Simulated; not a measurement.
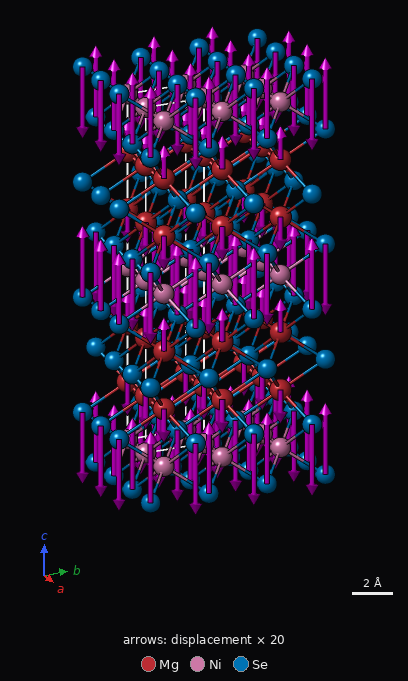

A relaxation of crystalline Mg2NiSe3 (a generated structure, set up in P6_3/mmc) (coarse preliminary run). The starting structure is drawn; purple arrows show the displacements (the part carried along by the change of the cell is left out), 20 times their true length.

The picture is a ball-and-stick view of the cell of the calculation, repeated 2 × 2 × 1 with one cell outlined, seen slightly off an axis.

Computed with DFT PBE, scalar-relativistic, plane waves, PAW.

Input file:
```yaml
crystal:
  lattice:
    - [4.07729331, 0.0, 0.0]
    - [-2.03864666, 3.53103959, 0.0]
    - [0.0, 0.0, 17.89429713]
  atoms:
    - { symbol: Mg, position: [0.0, 0.0, 0.83333333] }
    - { symbol: Mg, position: [0.0, 0.0, 0.16666667] }
    - { symbol: Mg, position: [0.0, 0.0, 0.33333333] }
    - { symbol: Mg, position: [0.0, 0.0, 0.66666667] }
    - { symbol: Ni, position: [0.0, 0.0, 0.5], spin: -2.0 }
    - { symbol: Ni, position: [0.0, 0.0, 0.0], spin: -2.0 }
    - { symbol: Se, position: [0.33333333, 0.66666667, 0.91666667] }
    - { symbol: Se, position: [0.33333333, 0.66666667, 0.25] }
    - { symbol: Se, position: [0.33333333, 0.66666667, 0.58333333] }
    - { symbol: Se, position: [0.66666667, 0.33333333, 0.08333333] }
    - { symbol: Se, position: [0.66666667, 0.33333333, 0.41666667] }
    - { symbol: Se, position: [0.66666667, 0.33333333, 0.75] }
basis:
  ecutwfc: 420
kpoints:
  mp_grid: { grid: [6, 6, 1] }
hamiltonian:
  xc: pbe
scf:
  occupations: { method: gaussian, width: 0.1 }
  lower_state_search: "off"
output:
  forces: true
  stress: true
  eigenvalues: true
  populations: true
magnetization:
  spin_polarized: true
relax:
  adjacent_minimum: "off"
  f_tol: 0.04
  max_steps: 70
  cell: { stress_tol: 0.4 }
```

Command:
```bash
dft run input.yaml --threads 1 --pin off --max-ram 2560MiB --backend cpu --events-out ev --progress --plain --runs-dir out
```

**Which element moves most?**

Selenium: up to 0.19 Å, against 0.09 Å for magnesium.

**What happened in the run?**

The largest moves relative to the cell, 0.19 Å, are those of Se7, Se9, Se10 and Se11. Se9 goes along −c. By element the largest moves are Se 0.19 Å, Mg 0.09 Å. Ni stays in place. The volume changes by −9.3 %, with a = b 4.077 → 3.830 Å (−6.1 %), c 17.894 → 18.392 Å (+2.8 %). Among the contacts that change: Ni5–Se11 2.787 → 2.588 Å, Mg1–Se12 2.787 → 2.743 Å, Mg1–Se7 2.787 → 2.747 Å. Bond angles that change, for instance: Mg1–Se12–Mg4 64.7° → 72.6°, Mg2–Se10–Mg2 94.0° → 88.4°, Se7–Mg1–Se7 94.0° → 88.4°. The space group stays P6_3/mmc (No. 194). The energy falls by 103 meV per atom in 3 accepted moves (4 points after the start). Largest force component: 0.88 eV/Å at the start, 0.038 eV/Å at the end. The pressure goes from −5.02 to −0.06 GPa. At 1 point the geometry stayed and the basis and grid were re-selected for the new cell (energy shift of 0.3 meV per atom at most each time).

The PBE cell relaxation behind this (12 atoms in its input) took 1.7 min on one thread of Intel Xeon Platinum 8488C (Sapphire Rapids), with a peak memory of 0.86 GiB. The host was shared, so the time is rough. The program was a development build.
